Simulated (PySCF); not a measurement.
# C₅H₆BrF: runs on many settings, part 2 of 2

PySCF 2.14.0. Atoms count from 0. Earlier steps stand in the parts before.

### 6 Indirect couplings: revPBE/def2-SVPD in chloroform

What the job is given:

```
{"job": {"kind": "j", "xc": "revPBE", "basis": "def2-SVPD", "solvent": "chloroform", "grid": 1}, "charge": 0, "multiplicity": 1}
F      2.942106     0.334461     0.941265
C      1.996066     0.278395    -0.054937
C      0.865678    -0.615729     0.352100
C     -0.395497    -0.286203     0.217561
C     -1.817182    -0.636695     0.278189
C     -1.358734     0.696555    -0.269242
Br    -1.483941     1.025608    -2.178337
H      1.662736     1.303522    -0.243050
H      2.504391    -0.119395    -0.942688
H      1.152009    -1.564311     0.785105
H     -2.188847    -1.379870    -0.414369
H     -2.324177    -0.643126     1.233459
H     -1.558995     1.607276     0.277217
```

Method: revPBE/def2-SVPD indirect spin-spin coupling, non-relativistic, IEF-PCM chloroform.

Standard output:

```text
final grid: 53368 points
cycle   1  E = -2867.2066081037  dE = -3.068e-01  |g| = 5.009e-01  |ddm| = 7.529e+00
cycle   2  E = -2867.1363535418  dE =  7.025e-02  |g| = 7.933e-01  |ddm| = 2.037e+00
cycle   3  E = -2867.2562905667  dE = -1.199e-01  |g| = 1.144e-01  |ddm| = 1.166e+00
cycle   4  E = -2867.2583545347  dE = -2.064e-03  |g| = 4.353e-02  |ddm| = 2.227e-01
cycle   5  E = -2867.2587858509  dE = -4.313e-04  |g| = 1.021e-02  |ddm| = 9.354e-02
cycle   6  E = -2867.2588036318  dE = -1.778e-05  |g| = 7.211e-03  |ddm| = 3.457e-02
cycle   7  E = -2867.2588165882  dE = -1.296e-05  |g| = 1.773e-03  |ddm| = 1.341e-02
cycle   8  E = -2867.2588173293  dE = -7.411e-07  |g| = 2.192e-04  |ddm| = 3.455e-03
cycle   9  E = -2867.2588173375  dE = -8.141e-09  |g| = 9.305e-05  |ddm| = 7.774e-04
cycle  10  E = -2867.2588173396  dE = -2.096e-09  |g| = 2.260e-05  |ddm| = 2.166e-04
cycle  11  E = -2867.2588173397  dE = -1.028e-10  |g| = 8.681e-06  |ddm| = 6.064e-05
converged SCF energy = -2867.2588173397

Indirect spin-spin couplings (Hz)
  i      j    bonds     total        FC       PSO       DSO        SD
  0 F    1 C    1   -346.165  -389.944    26.205     0.768    16.807
  0 F    2 C    2     39.030    42.354    -3.588     0.025     0.239
  0 F    3 C    3     30.994    32.528    -0.673    -0.168    -0.693
  0 F    4 C    4     -2.486    -2.228    -0.191    -0.195     0.128
  0 F    5 C    4     -2.483    -2.322    -0.087    -0.081     0.008
  0 F    7 H    2     59.678    53.812     9.570    -1.013    -2.692
  0 F    8 H    2     58.970    53.573     9.352    -1.084    -2.871
  0 F    9 H    3     15.435    14.974     0.685    -0.048    -0.175
  0 F   10 H    5      8.135     8.223     0.578    -0.834     0.168
  0 F   11 H    5     10.842    11.013     0.482    -0.590    -0.062
  0 F   12 H    5      3.418     3.531     0.290    -0.295    -0.107
  1 C    2 C    1     96.089    97.169    -1.353     0.272         -
  1 C    3 C    2      3.274     3.287    -0.054     0.041         -
  1 C    4 C    3      8.337     8.391    -0.006    -0.048         -
  1 C    5 C    3      8.272     8.268    -0.042     0.046         -
  1 C    7 H    1    185.985   185.272    -0.405     1.118         -
  1 C    8 H    1    179.531   178.797    -0.333     1.067         -
  1 C    9 H    2     -3.301    -3.081    -0.093    -0.128         -
  1 C   10 H    4     -2.251    -2.208     0.139    -0.182         -
  1 C   11 H    4     -0.488    -0.422     0.148    -0.214         -
  1 C   12 H    4     -1.079    -1.130     0.018     0.033         -
  2 C    3 C    1    224.593   231.726    -7.414     0.281         -
  2 C    4 C    2     -1.995    -1.525    -0.411    -0.059         -
  2 C    5 C    2     -3.009    -3.020     0.029    -0.018         -
  2 C    7 H    2     -4.900    -4.680    -0.181    -0.038         -
  2 C    8 H    2     -7.820    -7.755    -0.044    -0.020         -
  2 C    9 H    1    202.776   201.747     0.017     1.012         -
  2 C   10 H    3      6.347     6.442     0.099    -0.195         -
  2 C   11 H    3      5.864     6.018     0.107    -0.261         -
  2 C   12 H    3      3.159     3.230     0.140    -0.210         -
  3 C    4 C    1     53.912    54.818    -1.174     0.268         -
  3 C    5 C    1     53.136    54.341    -1.546     0.342         -
  3 C    7 H    3      6.066     6.116    -0.328     0.277         -
  3 C    8 H    3      9.263     9.361     0.056    -0.155         -
  3 C    9 H    2     -3.848    -2.408    -1.201    -0.240         -
  3 C   10 H    2     -9.903    -9.995     0.184    -0.091         -
  3 C   11 H    2     -9.062    -9.088     0.188    -0.162         -
  3 C   12 H    2     -4.932    -4.942     0.080    -0.069         -
  4 C    5 C    1     30.024    30.244    -0.503     0.284         -
  4 C    7 H    4     -0.614    -0.538     0.107    -0.182         -
  4 C    8 H    4     -0.915    -0.835     0.153    -0.232         -
  4 C    9 H    3      4.769     4.849     0.029    -0.109         -
  4 C   10 H    1    199.039   197.561     0.462     1.016         -
  4 C   11 H    1    201.160   199.699     0.522     0.938         -
  4 C   12 H    2     -3.112    -3.227     0.284    -0.169         -
  5 C    8 H    4     -1.546    -1.559     0.074    -0.061         -
  5 C    9 H    3     12.905    12.992     0.247    -0.334         -
  5 C   10 H    2     -6.584    -6.812     0.253    -0.024         -
  5 C   11 H    2     -4.605    -4.928     0.394    -0.071         -
  5 C   12 H    1    234.156   233.263    -0.563     1.456         -
  7 H    8 H    2    -12.485   -12.130     1.544    -1.899         -
  7 H    9 H    3      6.695     7.469     1.879    -2.653         -
  7 H   10 H    5      0.558     0.808     0.692    -0.943         -
  7 H   11 H    5      0.444     0.626     0.601    -0.784         -
  7 H   12 H    5      0.748     0.235    -0.634     1.147         -
  8 H    9 H    3      2.158     2.235     0.652    -0.729         -
  8 H   10 H    5      3.054     3.183     0.433    -0.562         -
  8 H   11 H    5      2.197     2.501     0.847    -1.151         -
  8 H   12 H    5      1.521     1.707     0.680    -0.865         -
  9 H   10 H    4     -2.463    -2.469     0.352    -0.347         -
  9 H   11 H    4     -1.754    -1.654     0.427    -0.527         -
  9 H   12 H    4     -1.849    -1.513     1.103    -1.439         -
 10 H   11 H    2    -13.481   -13.203     2.282    -2.559         -
 10 H   12 H    3      2.447     2.887     1.867    -2.307         -
 11 H   12 H    3      5.898     5.516     0.317     0.064         -
```

Wall time 18 s (1 thread of Arm Neoverse V1, shared host); peak memory 0.83 GiB.

The basis is not made for couplings: without tight functions at the nuclei these values are rough.

Beyond four bonds or across contacts, the largest of 1 Hz or more: F0–H11 10.8 Hz, F0–H10 8.1 Hz, F0–H12 3.4 Hz, H8–H10 3.1 Hz.

Couplings of 1 Hz or more over one to four bonds, nine at most for each number (isotopes 13C, 19F, 1H):

```tsv
pair	bonds	J (Hz)	Fermi contact (Hz)	dihedral (°)
F0–C1	1	-346.2	-389.9	–
C5–H12	1	234.2	233.3	–
C2–C3	1	224.6	231.7	–
C2–H9	1	202.8	201.7	–
C4–H11	1	201.2	199.7	–
C4–H10	1	199.0	197.6	–
C1–H7	1	186.0	185.3	–
C1–H8	1	179.5	178.8	–
C1–C2	1	96.1	97.2	–
F0–H7	2	59.7	53.8	–
F0–H8	2	59.0	53.6	–
F0–C2	2	39.0	42.4	–
H10–H11	2	-13.5	-13.2	–
H7–H8	2	-12.5	-12.1	–
C3–H10	2	-9.9	-10.0	–
C3–H11	2	-9.1	-9.1	–
C2–H8	2	-7.8	-7.8	–
C5–H10	2	-6.6	-6.8	–
F0–C3	3	31.0	32.5	133
F0–H9	3	15.4	15.0	-46
C5–H9	3	12.9	13.0	-177
C3–H8	3	9.3	9.4	-109
C1–C4	3	8.3	8.4	172
C1–C5	3	8.3	8.3	4
H7–H9	3	6.7	7.5	-165
C2–H10	3	6.3	6.4	-65
C3–H7	3	6.1	6.1	14
F0–C4	4	-2.5	-2.2	–
F0–C5	4	-2.5	-2.3	–
H9–H10	4	-2.5	-2.5	–
C1–H10	4	-2.3	-2.2	–
H9–H12	4	-1.8	-1.5	–
H9–H11	4	-1.8	-1.7	–
C5–H8	4	-1.5	-1.6	–
C1–H12	4	-1.1	-1.1	–
```

The spin-dipole term was solved for some atoms only; pairs without it lack that part.

The response was solved for the nuclei of C, F, H alone, so couplings that need other nuclei can be missing.

Quadrupole couplings from the field gradients of the same density:

```tsv
atom	isotope	eQq/h (MHz)	η
Br6	79Br	514.8	0.01
```

Joined with the shifts from before (PBE0/pcSseg-1, unscaled), the couplings predict the line list below for 400 MHz. Couplings to quadrupolar nuclei are left out.

¹H NMR δ 6.66 (m, 1H), 5.59 (m, 1H), 5.50 (m, 1H), 3.60 (ddq, J = 5.9, 3.4, 1.9 Hz, 1H), 1.85 (m, 1H), 1.49 (m, 1H).

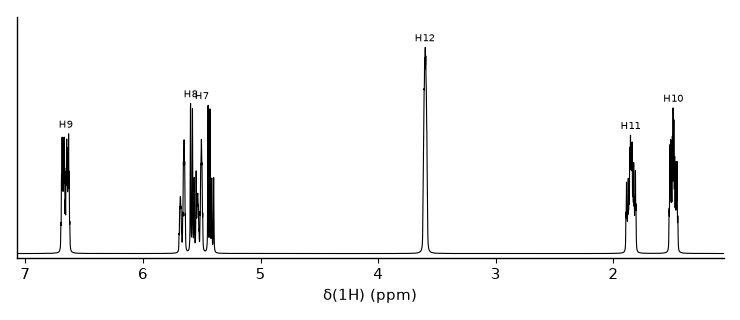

Simulated proton spectrum at 400 MHz, by exact diagonalisation of each spin system; lines 1.2 Hz wide, exchangeable protons uncoupled.

### 7 Comparing the runs: NMR shifts

Isotropic shieldings (ppm) of some atoms, chosen among heavy atoms and hydrogens apart, with basis size and wall time:

```tsv
run	C3	C2	C1	C5	H9	H12	Br6	functions	time
PBE0/pcSseg-1	53.5	55.9	100.3	156.0	25.06	28.11	2106	173	21 s
CAM-B3LYP/pcSseg-1	49.0	52.7	97.2	156.1	25.23	28.33	2088	173	30 s
B97-2/3-21G in chloroform	95.2	98.7	133.4	183.2	27.02	29.86	2299	88	7.7 s
```

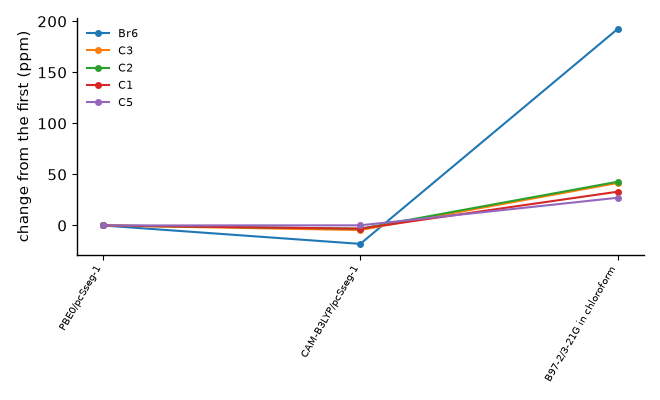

How five of the tabulated atoms move from run to run.

### 8 What came out

The summary covers parts 1 to 2.

| quantity | value |
| --- | --- |
| ¹³C shifts against TMS (PBE0/pcSseg-1) | 133.4, 131.0, 86.6, 30.9, 18.0 ppm |
| ¹H shifts against TMS (PBE0/pcSseg-1) | 6.66, 5.59, 5.50, 3.60, 1.85, 1.49 ppm |
| ¹⁹F shifts against CFCl3 (PBE0/pcSseg-1) | -246.2 ppm |
| ⁷⁹Br shifts against HBr (PBE0/pcSseg-1) | 516 ppm |
| lowest singlet (PBE0/def2-SVPD) | 5.10 eV (243 nm), f = 0.019 |
| brightest single state of those computed | state 3, 6.10 eV, f = 0.227 |
| lowest triplet | 3.99 eV |
| largest coupling of the table (revPBE/def2-SVPD) | ¹J(F,C) F0–C1, -346.2 Hz |
| range of the shielding of Br6 | 2088 to 2299 ppm |

Single values in the summary come from the first sound run of each kind (PBE0/pcSseg-1; PBE0/def2-SVPD; revPBE/def2-SVPD), which need not be the best level. C5 stands next to heavy halogen, whose spin-orbit shielding this run leaves out, so the computed shift lies too far downfield, most of all for carbon beside Br or I. At PBE0/pcSseg-1: The widest tensor belongs to Br6: span 1490 ppm, with a paramagnetic part of -1016 ppm. The first singlet state (HOMO→LUMO 0.81, HOMO−2→LUMO 0.14) lies at 5.10 eV and is weak; of the 6 states computed, the strongest absorption comes from state 3 at 6.10 eV. The lowest triplet lies 1.11 eV below the lowest singlet (triplets in Tamm-Dancoff, singlets in full TDDFT). Of the pairs tabulated at revPBE/def2-SVPD, F0–C1 couples most strongly (-346.2 Hz; Fermi contact -389.9 Hz). Couplings across rotatable bonds belong to this one conformer; where others are populated, the observed values are averages. In ppm, Br6 moves most: its shielding spreads over 211 ppm, from 2088 (CAM-B3LYP/pcSseg-1) to 2299 (B97-2/3-21G in chloroform). Spin-orbit coupling is left out, which matters for shieldings and couplings at and beside the heavy atoms. Couplings from bases without tight functions are rough.
